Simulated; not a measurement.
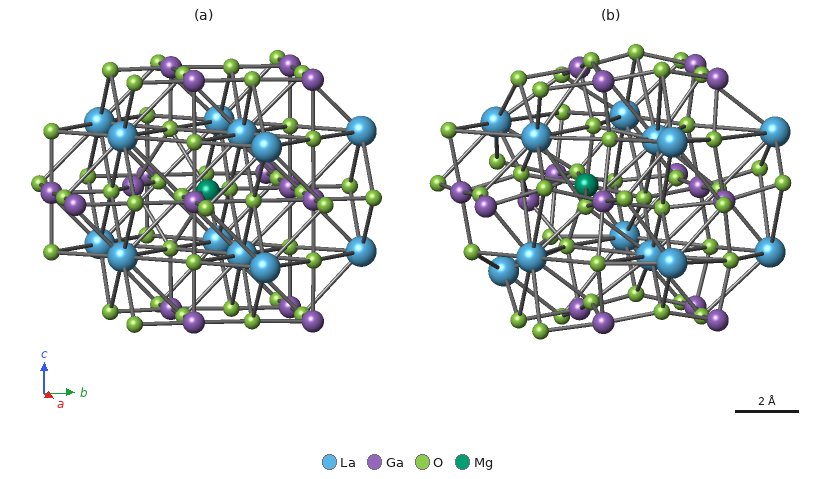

The structure of a defect cell of composition La8Ga8O24Mg before (left) and after (right) a relaxation, at one scale.

Style: ball-and-stick. Shown: the atoms within 5.8 Å of the atom that moves most (axes of the cell of the calculation (origin shifted)), slightly off an axis.

Computed with an electronic-structure code, DFT, PBEsol, PAW, plane waves. Set-up: plane-wave cutoff 420 eV; k-point mesh 1 × 1 × 1; mesh shifted by (0.25, 0.25, 0.25); no spin polarisation; atoms relaxed in a fixed cell; force threshold 0.03 eV/Å; at most 80 steps.

Describe what moved and what it gained.

Answer. Over 18 accepted moves (20 points after the start) the energy falls by 27.200 eV per cell of the calculation. Largest force component: 26 eV/Å at the start, 0.025 eV/Å at the end. The line search rejected the trial steps at points 9, 18 of the run, counted from 0. The atom that moves furthest is the Mg atom (1.12 Å roughly along [−1 −1 0]). By element the largest moves are Mg 1.12 Å, La 0.88 Å, Ga 0.72 Å, O 0.64 Å. The cell doesn't change. Near-neighbour distances that change, for instance: Ga–O 2.419 → 3.650 Å, La–O 2.735 → 3.935 Å, La–O 2.714 → 3.892 Å, La–O 2.719 → 3.769 Å. New near contacts form: Mg–O (3.11 → 2.12 Å), Mg–O (3.15 → 2.12 Å). Near contacts open: La–O (2.70 → 3.60 Å), La–O (2.71 → 3.89 Å), La–O (2.72 → 3.77 Å), La–O (2.74 → 3.94 Å). Bond angles that change, for instance: O–Mg–O 172.5° → 95.3°, O–Ga–O 172.3° → 99.7°, O–Mg–O 105.7° → 167.3°.

Limits of the set-up: the periodic images lie only 7.7 Å apart, so the values are limited by the cell's size.

Cost: the PBEsol relaxation behind this (41 atoms in its input) took 46 s on 8 threads of Intel Xeon Gold 6455B. Command: `dft run in.yaml --threads 8 --pin off --max-ram 13300MiB --runs-dir r --events-out ev --progress --plain`. The host was shared with other jobs. The program was a development build.
